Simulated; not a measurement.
## Single-point calculation of TaO₃

TaO₃ (8 atoms in the cell), computed with DFT PBE, scalar-relativistic, plane waves, PAW, spin-polarised.

The structure was made by swapping elements on the sites of another compound; it need not be a known phase. It belongs to a series of runs on one base structure; here: Ni3Sn (D0_19) type (P6_3/mmc, No. 194). Figures and captions count atoms from 1; the log counts them from 0 in places.

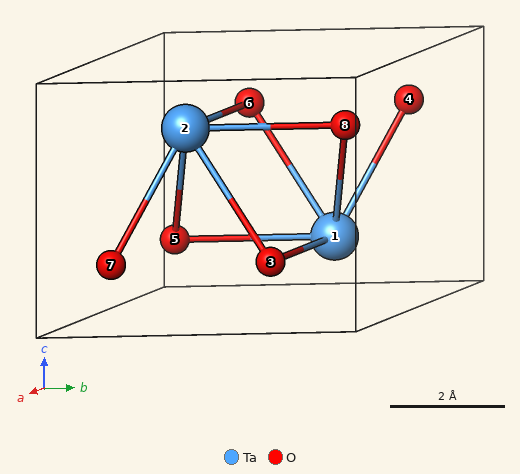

*The structure (ball-and-stick view of the cell of the calculation, seen slightly off an axis; atoms are numbered from 1 in the order of the input).*

Input file
```yaml
crystal:
  lattice:
    - [5.6480772571, 0.0, 0.0]
    - [-2.8240386285, 4.8913783871, 0.0]
    - [0.0, 0.0, 4.5334534537]
  atoms:
    - { symbol: Ta, position: [0.3333333333, 0.6666666667, 0.25], spin: 1.0 }
    - { symbol: Ta, position: [0.6666666667, 0.3333333333, 0.75], spin: 1.0 }
    - { symbol: O, position: [0.833, 0.666, 0.25] }
    - { symbol: O, position: [0.167, 0.833, 0.75] }
    - { symbol: O, position: [0.334, 0.167, 0.25] }
    - { symbol: O, position: [0.167, 0.334, 0.75] }
    - { symbol: O, position: [0.833, 0.167, 0.25] }
    - { symbol: O, position: [0.666, 0.833, 0.75] }
basis:
  ecutwfc: 420
kpoints:
  mp_grid: { grid: [6, 6, 4] }
hamiltonian:
  xc: pbe
scf:
  occupations: { method: gaussian, width: 0.1 }
  lower_state_search: "off"
output:
  forces: true
  stress: true
  eigenvalues: true
  populations: true
magnetization:
  spin_polarized: true
```

Hardware: 1 thread of Intel Xeon (Granite Rapids), 192 GiB of memory available, shared host.

Launch command:
```bash
dft run input.yaml --threads 1 --pin off --max-ram 2560MiB --backend cpu --events-out ev --progress --plain --runs-dir out
```

What the program printed
```
Engine: dft, x86_64-unknown-linux-gnu
Pseudopotentials: kind: paw
Pseudopotential: Ta, paw, valence charge 13, recommended cutoff 420 eV (normal), Ta.paw
Pseudopotential: O, paw, valence charge 6, recommended cutoff 420 eV (normal), O.paw
Functional definition: PBE
  parameter kappa = 0.804
  parameter beta = 0.06672455060314922
  exchange = pbe_x(kappa = kappa, mu = beta*pi^2/3)
  correlation = pbe_c(beta = beta)
Crystal: 8 atoms, lattice volume = 125.245 Å³
Basis set: ecut = 420 eV, 2427 PW (Γ), exchange–correlation on 80×80×64 points (8 copies of the dense FFT grid, shifted against one another)
Bands: 40, of which v1, the nominal top of the filled ones, is band 31 counted from 1 (30 counted from 0)
Symmetry: 24 space group operations
Space group: P63/mmc (ITA 194), of the structure as read, at distance tolerance 5.0e-5 Å
Magnetic group: BNS 194.263 (UNI 1493), of the structure as read, at distance tolerance 5.0e-5 Å
k-points: 21 of 144
Non-local potential: Ta, projectors of the file, l = 0: 3, l = 1: 2, l = 2: 2, l = 3: 1
Non-local potential: O, projectors of the file, l = 0: 2, l = 1: 2, l = 2: 1
PAW form: soft (Blöchl's): semilocal exchange-correlation on the pseudo side does not see the compensation charge
PAW one-centre angular grid: Ta, 590 points (default); XC on 64 Gauss nodes
PAW one-centre angular grid: O, 110 points (default); XC on 64 Gauss nodes
Initial density: superposition of atomic densities (chi_scale 0.1, normalization cell, long waves kept (reshape's long-wave potential 0.08 eV rms))
Starting moments: Σ|m| = 2 μB on 2 of 8 sites
Initial wavefunctions: pseudopotential atomic-orbital guess
Functional: x = pbe(κ = 0.804, μ = 0.2195149727645171), c = pbe(β = 0.06672455060314922)
SCF iter   1: F=—  HF=-23250.231653 eV  |F-HF|=—  |Δ(HF+E_count)|=         —  Δρ=5.83e-2 (↑5.55e-2 ↓5.83e-2)  dr2=1.76e1  dr2_m=4.33e-1  M=0.329 μB ∫|m|=1.475 μB  β_m=0.30  ethr=3.10e-3  ⟨swp⟩=5.0  Hψ=6325  notcnv=0
preconditioner: auto → Kerker (q_TF=auto, 2.427 Å⁻¹)  [metal: Δε(μ)=0.007 eV  Ē_g=6.591 eV  σ=0.100 eV  W_gap=0.04  n_scr=26 (ndim 8)  ℏωp=22.5 eV  f_vac=0.004  D(μ)=12.84/eV (n_scr^D=150)]
spin=Collinear: Kerker preconditioning applied to the charge; magnetization (m = ρ↑ − ρ↓) channel mixes plain (no charge-response kernel on spin).
SCF iter   2: F=—  HF=-23249.542816 eV  |F-HF|=—  |Δ(HF+E_count)|=   6.89e-1  Δρ=3.18e-2 (↑3.18e-2 ↓2.80e-2)  dr2=5.29e0  dr2_m=3.55e-1  M=-0.114 μB ∫|m|=0.879 μB  β_m=0.30  ethr=3.10e-3  ⟨swp⟩=2.0  Hψ=3186  notcnv=0  defer=86
SCF iter   3: F=—  HF=-23249.157423 eV  |F-HF|=—  |Δ(HF+E_count)|=   3.85e-1  Δρ=1.77e-2 (↑1.77e-2 ↓1.72e-2)  dr2=7.64e-1  dr2_m=1.97e-1  M=-0.309 μB ∫|m|=1.147 μB  β_m=0.30  ethr=3.10e-3  ⟨swp⟩=2.1  Hψ=2564  notcnv=0  defer=86
SCF iter   4: F=—  HF=-23249.409019 eV  |F-HF|=—  |Δ(HF+E_count)|=   2.52e-1  Δρ=2.78e-2 (↑2.78e-2 ↓2.02e-2)  dr2=4.22e0  dr2_m=1.59e-1  M=-0.571 μB ∫|m|=1.691 μB  β_m=0.30  ethr=1.23e-3  ⟨swp⟩=3.2  Hψ=2803  notcnv=0  defer=86
SCF iter   5: F=—  HF=-23249.163516 eV  |F-HF|=—  |Δ(HF+E_count)|=   2.46e-1  Δρ=1.52e-2 (↑1.23e-2 ↓1.52e-2)  dr2=2.14e-2  dr2_m=2.12e-1  M=-1.064 μB ∫|m|=1.926 μB  β_m=0.30  ethr=1.23e-3  ⟨swp⟩=2.1  Hψ=2316  notcnv=0  defer=92
SCF iter   6: F=—  HF=-23249.216458 eV  |F-HF|=—  |Δ(HF+E_count)|=   5.29e-2  Δρ=1.66e-2 (↑1.66e-2 ↓1.40e-2)  dr2=2.81e-2  dr2_m=2.67e-1  M=-1.459 μB ∫|m|=2.383 μB  β_m=0.30  ethr=3.44e-5  ⟨swp⟩=2.0  Hψ=2532  notcnv=0  defer=92
SCF iter   7: F=—  HF=-23249.283754 eV  |F-HF|=—  |Δ(HF+E_count)|=   6.73e-2  Δρ=1.65e-2 (↑1.60e-2 ↓1.65e-2)  dr2=2.94e-3  dr2_m=3.03e-1  M=-1.802 μB ∫|m|=2.804 μB  β_m=0.30  ethr=3.44e-5  ⟨swp⟩=2.1  Hψ=2296  notcnv=0  defer=92
SCF iter   8: F=—  HF=-23249.357375 eV  |F-HF|=—  |Δ(HF+E_count)|=   7.36e-2  Δρ=1.53e-2 (↑1.53e-2 ↓1.49e-2)  dr2=9.80e-4  dr2_m=2.61e-1  M=-1.963 μB ∫|m|=3.125 μB  β_m=1.00  ethr=4.75e-6  ⟨swp⟩=2.0  Hψ=2589  notcnv=0  defer=92
SCF iter   9: F=—  HF=-23249.460282 eV  |F-HF|=—  |Δ(HF+E_count)|=   1.03e-1  Δρ=7.32e-3 (↑7.32e-3 ↓4.31e-3)  dr2=2.37e-2  dr2_m=3.85e-2  M=-2.000 μB ∫|m|=3.704 μB  β_m=1.00  ethr=1.58e-6  ⟨swp⟩=3.1  Hψ=3741  notcnv=0  defer=92
SCF iter  10: F=—  HF=-23249.502782 eV  |F-HF|=—  |Δ(HF+E_count)|=   4.25e-2  Δρ=5.86e-3 (↑5.86e-3 ↓2.01e-3)  dr2=4.37e-2  dr2_m=1.62e-2  M=-2.000 μB ∫|m|=4.136 μB  β_m=1.00  ethr=1.58e-6  ⟨swp⟩=3.0  Hψ=3321  notcnv=0  defer=91
SCF iter  11: F=—  HF=-23249.538233 eV  |F-HF|=—  |Δ(HF+E_count)|=   3.55e-2  Δρ=5.94e-3 (↑5.94e-3 ↓1.24e-3)  dr2=8.95e-2  dr2_m=1.09e-2  M=-2.000 μB ∫|m|=4.501 μB  β_m=1.00  ethr=1.58e-6  ⟨swp⟩=2.1  Hψ=2974  notcnv=0  defer=91
SCF iter  12: F=—  HF=-23249.561144 eV  |F-HF|=—  |Δ(HF+E_count)|=   2.29e-2  Δρ=5.12e-3 (↑5.12e-3 ↓1.50e-3)  dr2=7.94e-2  dr2_m=6.63e-3  M=-2.000 μB ∫|m|=4.782 μB  β_m=1.00  ethr=1.58e-6  ⟨swp⟩=2.0  Hψ=2813  notcnv=0  defer=91
SCF iter  13: F=—  HF=-23249.578175 eV  |F-HF|=—  |Δ(HF+E_count)|=   1.70e-2  Δρ=4.74e-3 (↑4.74e-3 ↓1.70e-3)  dr2=8.09e-2  dr2_m=4.52e-3  M=-2.000 μB ∫|m|=5.012 μB  β_m=1.00  ethr=1.58e-6  ⟨swp⟩=2.0  Hψ=2711  notcnv=0  defer=93
SCF iter  14: F=—  HF=-23249.584432 eV  |F-HF|=—  |Δ(HF+E_count)|=   6.26e-3  Δρ=2.54e-3 (↑2.54e-3 ↓1.84e-3)  dr2=1.48e-2  dr2_m=1.28e-3  M=-2.000 μB ∫|m|=5.124 μB  β_m=0.30  ethr=1.58e-6  ⟨swp⟩=2.1  Hψ=2819  notcnv=0  defer=94
Mixer restart at iter 14: flushing history
spin-set hold released at iteration 14 (site moments contracting): the magnetisation degrees of freedom join the quasi-Newton model from the next iteration; the mixer history was flushed
SCF iter  15: F=—  HF=-23249.592205 eV  |F-HF|=—  |Δ(HF+E_count)|=   7.77e-3  Δρ=1.89e-3 (↑1.35e-3 ↓1.89e-3)  dr2=3.22e-3  dr2_m=1.05e-3  M=-2.000 μB ∫|m|=5.141 μB  β_m=0.52  ethr=1.58e-6  ⟨swp⟩=2.0  Hψ=2510  notcnv=0  defer=94
SCF iter  16: F=—  HF=-23249.600849 eV  |F-HF|=—  |Δ(HF+E_count)|=   8.64e-3  Δρ=2.68e-3 (↑2.68e-3 ↓6.53e-4)  dr2=1.40e-2  dr2_m=2.66e-3  M=-2.000 μB ∫|m|=5.280 μB  β_m=0.67  ethr=1.58e-6  ⟨swp⟩=2.0  Hψ=2537  notcnv=0  defer=94
SCF iter  17: F=—  HF=-23249.604276 eV  |F-HF|=—  |Δ(HF+E_count)|=   3.43e-3  Δρ=1.55e-3 (↑1.55e-3 ↓8.30e-4)  dr2=1.40e-3  dr2_m=1.56e-3  M=-2.000 μB ∫|m|=5.427 μB  β_m=0.61  ethr=1.58e-6  ⟨swp⟩=2.0  Hψ=2696  notcnv=0  defer=94
SCF iter  18: F=—  HF=-23249.605927 eV  |F-HF|=—  |Δ(HF+E_count)|=   1.65e-3  Δρ=3.91e-4 (↑3.91e-4 ↓3.64e-4)  dr2=2.98e-5  dr2_m=1.60e-4  M=-2.000 μB ∫|m|=5.582 μB  β_m=0.92  ethr=1.58e-6  ⟨swp⟩=2.0  Hψ=2700  notcnv=0  defer=94
SCF iter  19: F=—  HF=-23249.606242 eV  |F-HF|=—  |Δ(HF+E_count)|=   3.15e-4  Δρ=7.15e-5 (↑7.15e-5 ↓3.96e-5)  dr2=1.04e-5  dr2_m=2.15e-6  M=-2.000 μB ∫|m|=5.681 μB  β_m=0.96  ethr=4.81e-8  ⟨swp⟩=3.2  Hψ=3545  notcnv=0  defer=100
SCF iter  20: F=—  HF=-23249.606238 eV  |F-HF|=—  |Δ(HF+E_count)|=   3.76e-6  Δρ=1.43e-5 (↑1.43e-5 ↓9.88e-6)  dr2=1.31e-6  dr2_m=2.97e-8  M=-2.000 μB ∫|m|=5.688 μB  β_m=0.98  ethr=1.67e-8  ⟨swp⟩=2.1  Hψ=2618  notcnv=0  defer=100
SCF iter  21: F=—  HF=-23249.606238 eV  |F-HF|=—  |Δ(HF+E_count)|=   5.38e-8  Δρ=6.23e-6 (↑6.23e-6 ↓4.56e-6)  dr2=2.46e-7  dr2_m=3.36e-9  M=-2.000 μB ∫|m|=5.688 μB  β_m=0.99  ethr=2.12e-9  ⟨swp⟩=1.5  Hψ=1729  notcnv=0  defer=100
SCF iter  22: F=-23249.606238 eV  HF=-23249.606238 eV  |F-HF|=1.92e-9  |Δ(HF+E_count)|=   1.82e-8  Δρ=1.05e-6 (↑1.05e-6 ↓5.96e-7)  dr2=4.32e-9  dr2_m=3.41e-10  M=-2.000 μB ∫|m|=5.688 μB  ethr=1.61e-10  ⟨swp⟩=8.7  Hψ=5464  notcnv=0
SCF 1 converged in 22 iterations: F = -23249.606238 eV  dr2 = 4.32e-9
  greatest PAW one-centre occupation: 0.999 electrons in one spin orbital (limit 2), on the Ta atom at site 1 (counted from 0), in its partial waves of l = 0
```

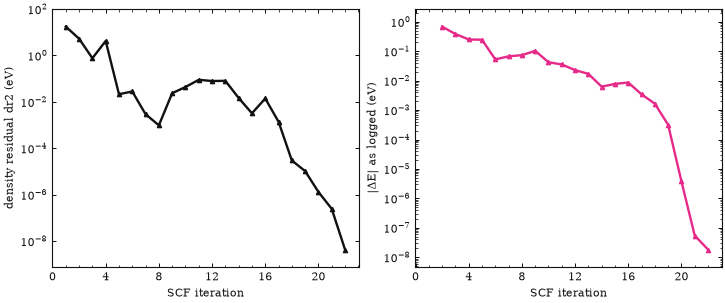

*Convergence of the self-consistent field: density residual dr2 and size of the energy change against the SCF iteration.*

The residual falls unevenly and jumps up by a factor of two or more 4 times on the way down.

```
SCF converged after 22 iterations
Magnetization: -2.0000 μB (30.0000 up, 32.0000 down)
Absolute magnetization: 5.6884 μB (∫|ρ↑−ρ↓|, with the PAW one-centre terms)
Spin contamination: 0.5828 ħ² per cell (⟨S²⟩ above its minimum at these occupations)
Per-site moments (μB) at R_I (Å): [(0.6383443436323907, 1.1510025244835351), (0.6383443436323908, 1.1510025244835351), (-0.6326341767530246, 1.1510025244835353), (-0.6326341767530237, 1.1510025244835351), (-0.6326341767530237, 1.1510025244835353), (-0.6326341767530247, 1.1510025244835353), (-0.6326341767530242, 1.1510025244835351), (-0.6326341767530237, 1.1510025244835353)]
Free energy (F): -23249.606238 eV
Harris-Foulkes:  -23249.606238 eV  (|F-HF|=1.92e-9)
Internal energy: -23249.586215 eV  (E = F + TS)
E sigma→0 (E₀):  -23249.596227 eV
Entropy (-TS):   -0.020022 eV (-2.503 meV/atom)
Fermi energy:    5.659020 eV
--- Per-component energies (eV) ---
  E_band       = -637.622907
  E_kinetic    = 1693.084572
  E_local      = -3492.169532  (includes V_loc(G=0)·N_el)
  E_nonlocal   = 308.534846
  E_hartree    = 1103.129221
  E_xc         = -850.292464
  E_vxc        = -933.381472  (∫ρ·V_xc dr)
  E_paw        = -17724.858123  (= ΣΔE_a)
  E_vpaw       = -419.964357  (= ΣTr[D̂ρ^β])
  E_aug_tail   = 0.013326  (compensation charges beyond the density's cutoff)
  E_ewald      = -4287.028062
  E_smearing   = -0.020022  (= −TS)
  E_closure    = 0.000000  (closes the sum)
  Σ components = -23249.606238   (vs F -23249.606238, Δ=0.00e0)
--- Forces (eV/Å), atoms counted from 1 ---
  atom   1  Ta    -0.00000000    -0.00000000     0.00000000
  atom   2  Ta     0.00000000     0.00000000     0.00000000
  atom   3  O     -0.00000000    -2.26948363     0.00000000
  atom   4  O      1.96543047    -1.13474181     0.00000000
  atom   5  O      1.96543047     1.13474181     0.00000000
  atom   6  O      0.00000000     2.26948363     0.00000000
  atom   7  O     -1.96543047     1.13474181     0.00000000
  atom   8  O     -1.96543047    -1.13474181     0.00000000
  max |Σ_I F_I| component: 2.22e-16 eV/Å
--- Stress (GPa, compression-positive) ---
      -42.993798      -0.000000       0.000000
       -0.000000     -42.993798       0.000000
        0.000000       0.000000     -45.097071
  P = ⅓ Tr σ = -43.6949 GPa (-436.949 kbar)
--- Band table (eV; the first three rows and the last of 42) ---
  k-point 0 ↑: bands = ["-65.1377", "-65.1368", "-31.4023", "-31.4023", "-31.3880", "-31.3880", "-31.2602", "-31.2464", "-10.9672", "-9.9430", "-9.9430", "-9.9370", "-9.5123", "-9.5123", "2.2430", "2.6136", "2.8418", "2.8418", "3.0075", "3.4920", "3.4920", "3.7680", "3.7680", "3.8367", "3.8367", "4.7787", "5.5863", "5.7171", "5.7171", "5.7564", "5.9969", "5.9969", "6.0836", "6.4594", "6.4594", "6.4692", "6.4692", "6.5301", "7.3874", "7.3874"]
  k-point 1 ↑: bands = ["-65.1376", "-65.1369", "-31.4000", "-31.4000", "-31.3900", "-31.3900", "-31.2600", "-31.2503", "-10.8061", "-10.0727", "-9.8879", "-9.8879", "-9.5843", "-9.5843", "2.2999", "2.6198", "2.7096", "2.7096", "2.9687", "2.9687", "3.6340", "3.9115", "3.9115", "4.2360", "4.9108", "4.9788", "4.9788", "5.6006", "5.6678", "5.6678", "5.7788", "5.7788", "6.2216", "6.3608", "6.3608", "6.3698", "6.3698", "6.3964", "7.2123", "7.2123"]
  k-point 2 ↑: bands = ["-65.1372", "-65.1372", "-31.3948", "-31.3948", "-31.3948", "-31.3948", "-31.2570", "-31.2570", "-10.4272", "-10.4272", "-9.7444", "-9.7444", "-9.7444", "-9.7444", "2.6510", "2.6510", "2.6510", "2.6510", "2.8040", "2.8040", "3.4746", "3.4746", "4.7814", "4.7814", "4.7814", "4.7814", "5.2444", "5.2444", "5.7685", "5.7685", "5.7685", "5.7685", "6.2081", "6.2081", "6.4029", "6.4029", "6.4029", "6.4029", "7.0590", "7.0590"]
  k-point 20 ↓: bands = ["-64.7998", "-64.7998", "-30.9431", "-30.9431", "-30.9426", "-30.9426", "-30.7564", "-30.7564", "-11.1485", "-11.1485", "-11.0585", "-11.0585", "-10.8035", "-10.8035", "1.3236", "1.3236", "2.3657", "2.3657", "2.4806", "2.4806", "3.3395", "3.3395", "3.3432", "3.3432", "3.8510", "3.8510", "4.1056", "4.1056", "4.3235", "4.3235", "4.7514", "4.7514", "7.1995", "7.1995", "7.2214", "7.2214", "7.3585", "7.3585", "7.6208", "7.6208"]
--- Löwdin populations: 8 sites ---
  site symbol       q [e]    m [muB]
     0     Ta     11.4051     0.9408
     1     Ta     11.4051     0.9408
     2      O      6.4801    -0.6594
     3      O      6.4801    -0.6594
     4      O      6.4801    -0.6594
     5      O      6.4801    -0.6594
     6      O      6.4801    -0.6594
     7      O      6.4801    -0.6594
  spilling = 0.004988 (of n_electrons = 62.000000)
```

File populations.tsv
```
# site	symbol	l	j	q_up	q_dn
# orbitals = lowdin
# n_electrons = 62.000000
# spilling = 0.004988
0	Ta	0_5S	-	0.997859	0.997741
0	Ta	0_6S	-	0.340538	0.259394
0	Ta	1_5P	-	2.998247	2.997935
0	Ta	2_5D	-	1.836306	0.977125
1	Ta	0_5S	-	0.997859	0.997741
1	Ta	0_6S	-	0.340538	0.259394
1	Ta	1_5P	-	2.998247	2.997935
1	Ta	2_5D	-	1.836306	0.977125
2	O	0_2S	-	0.973694	0.970882
2	O	1_2P	-	1.936632	2.598867
3	O	0_2S	-	0.973694	0.970882
3	O	1_2P	-	1.936632	2.598867
4	O	0_2S	-	0.973694	0.970882
4	O	1_2P	-	1.936632	2.598867
5	O	0_2S	-	0.973694	0.970882
5	O	1_2P	-	1.936632	2.598867
6	O	0_2S	-	0.973694	0.970882
6	O	1_2P	-	1.936632	2.598867
7	O	0_2S	-	0.973694	0.970882
7	O	1_2P	-	1.936632	2.598867
```

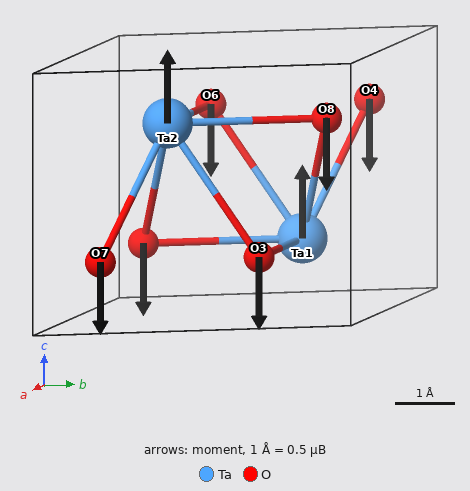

*Magnetic moments of the sites as black arrows (ball-and-stick view of the cell of the calculation, seen slightly off an axis; atoms are numbered from 1 in the order of the input); small moments hardly show. The run is collinear, so the axis drawn is arbitrary.*

Site moments: Ta1, Ta2 (0.64 μB); all 6 O atoms (−0.63 μB). They are counted near the atoms and needn't add up to the moment of the cell.

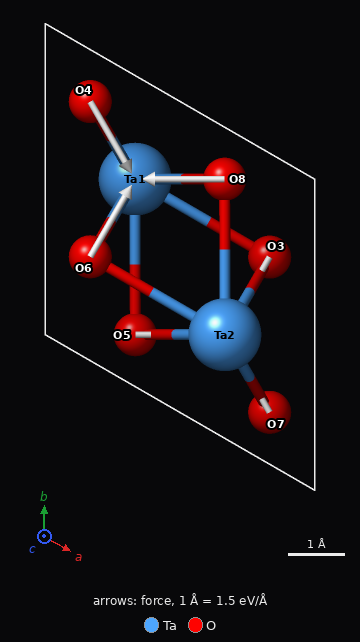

*Forces on the atoms as white arrows (ball-and-stick view of the cell of the calculation, along the c axis; atoms are numbered from 1 in the order of the input).*

The largest act on all 6 O atoms (2.27 eV/Å). The geometry is not a stationary point of this energy.

Results in brief

| quantity | value |
| --- | --- |
| outcome | converged |
| space group (tolerance 0.01 Å) | P6₃/mmc (194) |
| electrons treated | 62 |
| free energy | −23249.6062 eV |
| Fermi energy | 5.659 eV |
| gap on the k-point mesh | none (metallic) |
| net moment of the cell | −2.00 μB |
| integrated absolute moment | 5.69 μB |
| pressure | −43.69 GPa |
| largest force (length of the vector) | 2.269 eV/Å |
| wall time | 11 s |
| peak memory | 0.49 GiB |

Spin–orbit coupling is left out, which matters for Ta. The cell is under a tension of 44 GPa at this level, so it is not at its equilibrium volume.
